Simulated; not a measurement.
**Single-point calculation, with input and output: KGe2**

System: KGe2 (R-3m, 3 atoms in the cell).
Method: DFT PBE, scalar-relativistic, plane waves, PAW, no spin polarisation.

The structure was made by swapping elements on the sites of another compound; it need not be a known phase. It belongs to a series of runs on one base structure; here: cadmium chloride type (R-3m, No. 166). Figures and captions count atoms from 1; the log counts them from 0 in places.

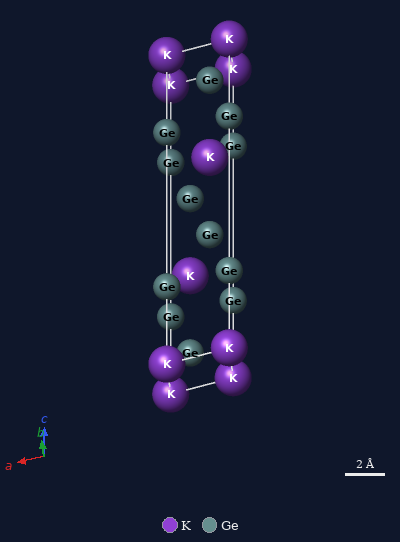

Figure 1. The structure (spheres-only view of the cell 3 times as large as that of the calculation, set on its symmetry axes, seen at an oblique angle).

The input:
```yaml
crystal:
  lattice:
    - [1.924852527, 1.1113141246, 5.8135470336]
    - [-1.924852527, 1.1113141246, 5.8135470336]
    - [0.0, -2.2226282492, 5.8135470336]
  atoms:
    - { symbol: K, position: [0.0, 0.0, 0.0] }
    - { symbol: Ge, position: [0.75, 0.75, 0.75] }
    - { symbol: Ge, position: [0.25, 0.25, 0.25] }
basis:
  ecutwfc: 420
kpoints:
  mp_grid: { grid: [6, 6, 6] }
hamiltonian:
  xc: pbe
scf:
  occupations: { method: gaussian, width: 0.1 }
  lower_state_search: "off"
output:
  forces: true
  stress: true
  eigenvalues: true
```

Run on 1 thread of Intel Xeon (Granite Rapids), 192 GiB of memory available, shared host.

Command:
```bash
dft run input.yaml --threads 1 --pin off --max-ram 2560MiB --backend cpu --events-out ev --progress --plain --runs-dir out
```

What the program printed:
```
basis.fft_grid_basis auto: the FFT boxes are laid along the combinations [[1, 0, -1], [0, 1, -1], [0, 0, 1]] of the cell's own vectors, 3.850, 3.850 and 6.224 Å long. The dense box has 27×27×45 points. Along the cell's own vectors, as sized, it would have 45×45×45, 2.78 times as many. Of the 12 symmetry operations that the crystal satisfies within crystal.symmetry.tolerance (time reversal apart; of a slab, those that keep its plane) the dense box along the cell's own vectors carries 12, and the one as laid loses 8 of those. basis.fft_grid_basis: typed keeps the cell's own vectors: state it where this run's energies or levels are differenced outside the engine with another run's, or held beside a run that keeps those vectors.
Engine: dft, x86_64-unknown-linux-gnu
Pseudopotentials: kind: paw
Pseudopotential: K, paw, valence charge 9, recommended cutoff 420 eV (normal), K.paw
Pseudopotential: Ge, paw, valence charge 14, recommended cutoff 420 eV (normal), Ge.paw
Functional definition: PBE
  parameter kappa = 0.804
  parameter beta = 0.06672455060314922
  exchange = pbe_x(kappa = kappa, mu = beta*pi^2/3)
  correlation = pbe_c(beta = beta)
Crystal: 3 atoms, lattice volume = 74.615 Å³
Basis set: ecut = 420 eV, 1465 PW (Γ), FFT grids on a1−a3, a2−a3, a3, exchange–correlation on 54×54×90 points (8 copies of the dense FFT grid, shifted against one another)
Bands: 23, of which v1, the nominal top of the filled ones, is band 19 counted from 1 (18 counted from 0)
Symmetry: 12 space group operations
Space group: R-3m (ITA 166), of the structure as read, at distance tolerance 4.2e-5 Å
k-points: 32 of 216
Non-local potential: K, projectors of the file, l = 0: 3, l = 1: 2, l = 2: 2
Non-local potential: Ge, projectors of the file, l = 0: 2, l = 1: 2, l = 2: 3, l = 3: 1
PAW form: soft (Blöchl's): semilocal exchange-correlation on the pseudo side does not see the compensation charge
PAW one-centre angular grid: K, 110 points (default); XC on 64 Gauss nodes
PAW one-centre angular grid: Ge, 590 points (default); XC on 64 Gauss nodes
Initial density: superposition of atomic densities (neutral atoms: chi_scale 0, normalization atom), corrected by the library's trained network
Initial wavefunctions: pseudopotential atomic-orbital guess
Functional: x = pbe(κ = 0.804, μ = 0.2195149727645171), c = pbe(β = 0.06672455060314922)
SCF iter   1: F=—  HF=-10122.337351 eV  |F-HF|=—  |Δ(HF+E_count)|=         —  Δρ=2.44e-3  dr2=9.77e-3  ethr=1.77e-3  ⟨swp⟩=6.1  Hψ=3349  notcnv=0
preconditioner: auto → Kerker (q_TF=auto, 2.427 Å⁻¹)  [metal: Δε(μ)=0.025 eV  Ē_g=19.910 eV  σ=0.100 eV  W_gap=0.14  n_scr=22 (ndim 8)  ℏωp=25.4 eV  f_vac=0.002  D(μ)=2.61/eV (n_scr^D=22)]
SCF iter   2: F=—  HF=-10122.335016 eV  |F-HF|=—  |Δ(HF+E_count)|=   2.34e-3  Δρ=1.69e-3  dr2=5.19e-3  ethr=2.64e-5  ⟨swp⟩=1.1  Hψ=1002  notcnv=0
SCF iter   3: F=—  HF=-10122.333908 eV  |F-HF|=—  |Δ(HF+E_count)|=   1.11e-3  Δρ=5.80e-4  dr2=1.47e-4  ethr=1.40e-5  ⟨swp⟩=3.0  Hψ=1255  notcnv=0
SCF iter   4: F=—  HF=-10122.333751 eV  |F-HF|=—  |Δ(HF+E_count)|=   1.57e-4  Δρ=2.65e-4  dr2=4.67e-5  ethr=3.96e-7  ⟨swp⟩=2.0  Hψ=1210  notcnv=0
SCF iter   5: F=—  HF=-10122.333750 eV  |F-HF|=—  |Δ(HF+E_count)|=   4.07e-7  Δρ=1.16e-4  dr2=2.25e-5  ethr=1.26e-7  ⟨swp⟩=2.0  Hψ=1277  notcnv=0
SCF iter   6: F=—  HF=-10122.333745 eV  |F-HF|=—  |Δ(HF+E_count)|=   5.71e-6  Δρ=4.61e-5  dr2=3.78e-6  ethr=6.09e-8  ⟨swp⟩=3.0  Hψ=1208  notcnv=0
SCF iter   7: F=—  HF=-10122.333744 eV  |F-HF|=—  |Δ(HF+E_count)|=   8.56e-7  Δρ=1.57e-5  dr2=4.84e-7  ethr=1.02e-8  ⟨swp⟩=2.9  Hψ=1209  notcnv=0
SCF iter   8: F=-10122.333744 eV  HF=-10122.333744 eV  |F-HF|=5.63e-8  |Δ(HF+E_count)|=   1.07e-7  Δρ=5.40e-6  dr2=5.68e-8  ethr=2.70e-10  ⟨swp⟩=6.1  Hψ=2728  notcnv=0
SCF 1 converged in 8 iterations: F = -10122.333744 eV  dr2 = 5.68e-8
  greatest PAW one-centre occupation: 0.998 electrons in one spin orbital (limit 2), on the Ge atom at site 2 (counted from 0), in its partial waves of l = 2
```

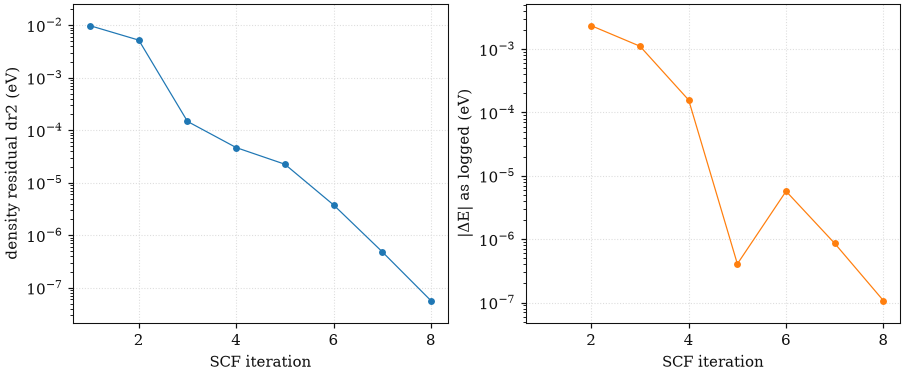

Figure 2. Convergence of the self-consistent field: density residual dr2 and size of the energy change against the SCF iteration. The residual falls at every step.

```
SCF converged after 8 iterations
Free energy (F): -10122.333744 eV
Harris-Foulkes:  -10122.333744 eV  (|F-HF|=5.63e-8)
Internal energy: -10122.320121 eV  (E = F + TS)
E sigma→0 (E₀):  -10122.326932 eV
Entropy (-TS):   -0.013622 eV (-4.541 meV/atom)
Fermi energy:    7.339148 eV
--- Per-component energies (eV) ---
  E_band       = -412.126640
  E_kinetic    = 480.119588
  E_local      = -5539.799214  (includes V_loc(G=0)·N_el)
  E_nonlocal   = 841.728338
  E_hartree    = 2368.255164
  E_xc         = -286.545216
  E_vxc        = -294.082079  (∫ρ·V_xc dr)
  E_paw        = -4811.816327  (= ΣΔE_a)
  E_vpaw       = -636.607300  (= ΣTr[D̂ρ^β])
  E_aug_tail   = 0.000583  (compensation charges beyond the density's cutoff)
  E_ewald      = -3174.263037
  E_smearing   = -0.013622  (= −TS)
  E_closure    = 0.000000  (closes the sum)
  Σ components = -10122.333744   (vs F -10122.333744, Δ=0.00e0)
--- Forces (eV/Å), atoms counted from 1 ---
  atom   1  K      0.00000000    -0.00000000     0.00000000
  atom   2  Ge    -0.00000000    -0.00000000     3.59166741
  atom   3  Ge     0.00000000     0.00000000    -3.59166741
  max |Σ_I F_I| component: 8.88e-16 eV/Å
--- Stress (GPa, compression-positive) ---
       15.548417       0.000000       0.000000
        0.000000      15.548417       0.000000
        0.000000       0.000000       9.219796
  P = ⅓ Tr σ = 13.4389 GPa (134.389 kbar)
--- Band table (eV; the first three rows and the last of 32) ---
  k-point 0: bands = ["-23.1558", "-17.6873", "-17.6873", "-17.6792", "-17.6792", "-17.6614", "-17.6614", "-17.6488", "-17.6488", "-17.6464", "-17.6452", "-7.2190", "-6.6943", "-6.6943", "-2.1487", "0.7321", "4.3990", "7.8818", "7.8818", "10.5970", "10.5970", "10.9297", "12.7521"]
  k-point 1: bands = ["-23.1424", "-17.6850", "-17.6827", "-17.6802", "-17.6776", "-17.6619", "-17.6610", "-17.6497", "-17.6486", "-17.6449", "-17.6440", "-7.1507", "-6.9441", "-6.7316", "-1.6875", "0.5807", "4.8633", "7.2082", "7.9629", "8.8614", "9.8614", "10.3761", "12.9042"]
  k-point 2: bands = ["-23.1156", "-17.6831", "-17.6800", "-17.6748", "-17.6748", "-17.6607", "-17.6594", "-17.6518", "-17.6480", "-17.6421", "-17.6418", "-7.3755", "-6.9958", "-6.8048", "-0.8177", "0.4520", "5.6585", "6.3995", "6.9484", "7.8749", "8.7166", "9.4051", "12.6528"]
  k-point 31: bands = ["-23.1556", "-17.6856", "-17.6856", "-17.6806", "-17.6806", "-17.6559", "-17.6559", "-17.6547", "-17.6547", "-17.6460", "-17.6454", "-7.2642", "-6.6949", "-6.6949", "-1.3428", "-0.6424", "7.1792", "7.5286", "8.0889", "8.0889", "10.0820", "10.0820", "12.9624"]
```

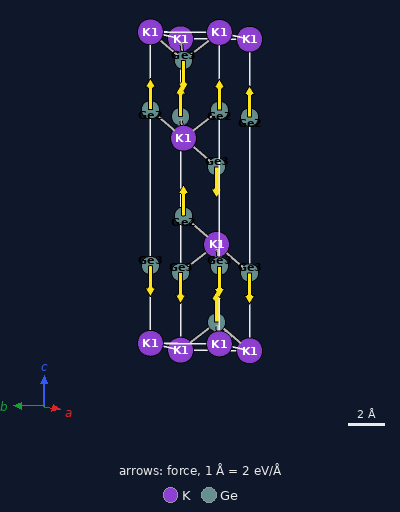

Figure 3. Forces on the atoms as yellow arrows (ball-and-stick view of the cell 3 times as large as that of the calculation, set on its symmetry axes, seen at an oblique angle; atoms are numbered from 1 in the order of the input). The largest act on Ge2, Ge3 (3.59 eV/Å). The geometry is not a stationary point of this energy.

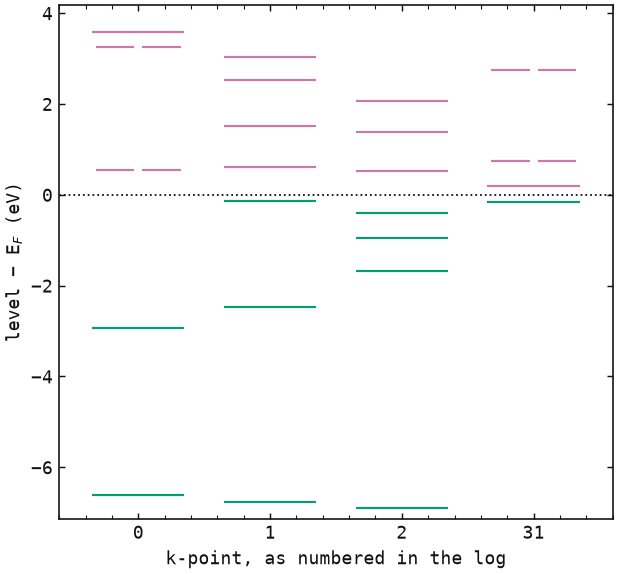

Figure 4. Kohn–Sham levels near the Fermi level (dotted) at the few k-points that the log prints; levels within 0.02 eV of each other stand side by side. The system is metallic on the full mesh.

Key numbers:

| quantity | value |
| --- | --- |
| outcome | converged |
| space group (tolerance 0.01 Å) | R-3m (166) |
| electrons treated | 37 |
| free energy | −10122.3337 eV |
| Fermi energy | 7.339 eV |
| gap on the k-point mesh | none (metallic) |
| pressure | 13.44 GPa |
| largest force (length of the vector) | 3.592 eV/Å |
| wall time | 1.6 s |
| peak memory | 0.38 GiB |

Remarks:

The cell is under a pressure of 13.4 GPa at this level, so it is not at its equilibrium volume.
